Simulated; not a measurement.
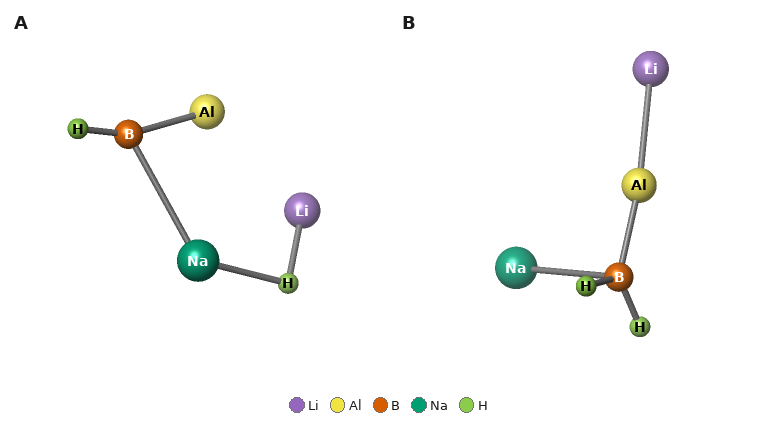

2 stationary structures of one formula. Geometries: PBE0-D4/def2-TZVP. Electronic energies: r2SCAN-D4/def2-TZVPP, without zero-point energy. No frequency run is at hand to confirm each as a minimum.

Which structure is the most stable?

Answer. B is lowest (Cs); A lies 1.613 eV above it (Cs).

Time and hardware: of two timed runs behind this (r2SCAN-D4/def2-TZVPP), the shorter took 4.5 s of wall time and the longer 7 s, on 2 threads of Arm Neoverse V1. Shared hosts; development build.
